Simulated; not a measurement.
**C4H9Br (1-bromobutane): r2SCAN0/6-31G(d) (spherical functions)**

Aim: the electronic atomisation energy of C4H9Br (1-bromobutane) at r2SCAN0/6-31G* (spherical functions), from 4 runs. 

The calculation is run with an electronic-structure code.

42 further runs of the same task are left out: 42 set aside as unsound or not needed. Runs told in other sessions of the task aren't counted.

## Step 1: The structure to begin with

The species is C4H9Br (14 atoms), meant as a singlet with charge 0. As SMILES, `CCCCBr`. Geometry: relaxed at PBE0-D4/def2-TZVP. This is one conformer, not always the lowest.

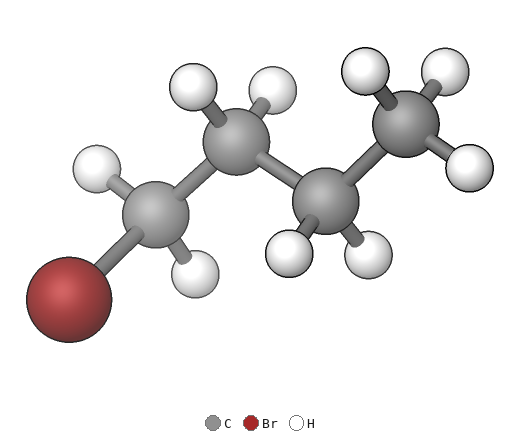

Viewed from a chosen angle; carbon grey, bromine red, hydrogen white.

## Step 2: A single-point energy at r2SCAN0/6-31G(d) (spherical functions)

Input file in.yaml:

```yaml
basis:
  gaussian:
    orbitals: 6-31G_st_-spherical.json
crystal:
  periodic: [false, false, false]
  atoms:
    - symbol: C
      position_ang: [-1.516500, 0.760050, 0.991960]
    - symbol: C
      position_ang: [-0.650650, 0.363290, -0.190420]
    - symbol: C
      position_ang: [0.578470, -0.424140, 0.228600]
    - symbol: C
      position_ang: [1.459110, -0.870240, -0.912380]
    - symbol: Br
      position_ang: [2.304120, 0.629030, -1.836590]
    - symbol: H
      position_ang: [-1.867060, -0.118230, 1.541580]
    - symbol: H
      position_ang: [-0.959630, 1.387090, 1.693700]
    - symbol: H
      position_ang: [-2.395290, 1.322980, 0.670930]
    - symbol: H
      position_ang: [-0.334750, 1.256960, -0.736500]
    - symbol: H
      position_ang: [-1.237300, -0.236170, -0.896350]
    - symbol: H
      position_ang: [1.172270, 0.156930, 0.941720]
    - symbol: H
      position_ang: [0.263390, -1.333560, 0.758370]
    - symbol: H
      position_ang: [0.898830, -1.401790, -1.680720]
    - symbol: H
      position_ang: [2.285010, -1.492170, -0.573910]
hamiltonian:
  xc: {name: r2SCAN0}
accuracy: high
output: {orbitals: {seedname: orbitals}}
```

The basis set 6-31G* is read from a file made from the Basis Set Exchange's data (not shown).

On the command line:

```bash
dft run in.yaml --threads 1 --pin off --max-ram 3480MiB --events-out events.jsonl --progress --plain --runs-dir runs
```

The log of the run:

```text
Warning: RAYON_NUM_THREADS=1 ignored (pool sized by the plan → 1); use --threads N
Functional definition: r2SCAN0
  name "r2SCAN0"
  parameter a = 0.25
  parameter k0 = 0.174
  parameter k1 = 0.065
  parameter a1 = 4.9479
  exchange = (1 - a)*r2scan_x(k0 = k0, k1 = k1, a1 = a1) + a*exact_x
  correlation = r2scan_c
2548 factors; integrals over basis functions are off by at most 1.3e-8 eV
mean field evaluation 1: about -74324.4641 eV, gradient 4.4e1 eV
mean field evaluation 2: about -74324.0387 eV, gradient 4.5e1 eV
mean field evaluation 4: about -74329.1844 eV, gradient 1.7e0 eV
mean field evaluation 8: about -74329.5342 eV, gradient 1.5e-1 eV
mean field evaluation 16: about -74329.5343 eV, gradient 3.4e-5 eV
mean field -74329.53427791 eV, -2731.5600023452 hartree, gradient 6.7e-8 eV, S^2 0.000000; 0 other end points of the search recorded, 0 dependent functions left out
reference -74329.53427840 eV, -2731.5600023634 hartree; 34, 34 occupied and 72, 72 virtual orbitals, 2548 factors
Total energy: -74329.53427840 eV, -2731.5600023634 hartree
```

It took 12 s on 1 thread of Intel Xeon 6975P-C (Granite Rapids), shared host; peak memory 0.55 GiB.

## Step 3: The Br atom

Input file input.yaml:

```yaml
basis:
  gaussian:
    orbitals: 6-31G_st_-spherical.json
crystal:
  periodic: [false, false, false]
  atoms:
    - {symbol: Br, position_ang: [0.000000, 0.000000, 0.000000]}
magnetization:
  spin_polarized: true
  initial_magnetization: 1
hamiltonian:
  xc: {name: r2SCAN0}
accuracy: high
```

The basis set 6-31G* is read from a file made from the Basis Set Exchange's data (not shown).

Run the same way, it converges to -2573.78011 Eh (log not shown).

## Step 4: The C atom at the same level

Input file in.yaml:

```yaml
crystal:
  periodic: [false, false, false]
  atoms:
    - {symbol: C, position_ang: [0.000000, 0.000000, 0.000000]}
basis:
  gaussian:
    orbitals: 6-31G_st_-spherical.json
magnetization:
  spin_polarized: true
  initial_magnetization: 2
hamiltonian:
  xc: {name: r2SCAN0}
accuracy: high
```

The basis set 6-31G* is read from a file made from the Basis Set Exchange's data (not shown).

Run the same way, it converges to -37.82117 Eh (log not shown).

## Step 5: The H atom

Input file input.yaml:

```yaml
crystal:
  periodic: [false, false, false]
  atoms:
    - {symbol: H, position_ang: [0.000000, 0.000000, 0.000000]}
basis:
  gaussian:
    orbitals: "6-31G*"
magnetization:
  spin_polarized: true
  initial_magnetization: 1
hamiltonian:
  xc: {name: r2SCAN0}
accuracy: high
```

Run the same way, it converges to -0.49823 Eh (log not shown).

## Step 6: Summary of results

At r2SCAN0/6-31G* (spherical functions):

| quantity | value |
| --- | --- |
| molecule: total energy | -2731.56000 Eh |
| molecule: HOMO energy | -7.89 eV |
| molecule: LUMO energy | 0.52 eV |
| molecule: HOMO–LUMO gap | 8.41 eV |
| Br atom: total energy | -2573.78011 Eh |
| Br atom: ⟨S²⟩ | 0.753 |
| C atom: total energy | -37.82117 Eh |
| C atom: ⟨S²⟩ | 2.004 |
| H atom: total energy | -0.49823 Eh |
| H atom: ⟨S²⟩ | 0.750 |
| electronic atomisation energy | 54.727 eV |

In words: Taking the molecule apart into free atoms costs 54.73 eV (1262 kcal/mol), before zero-point energy and without spin-orbit coupling.
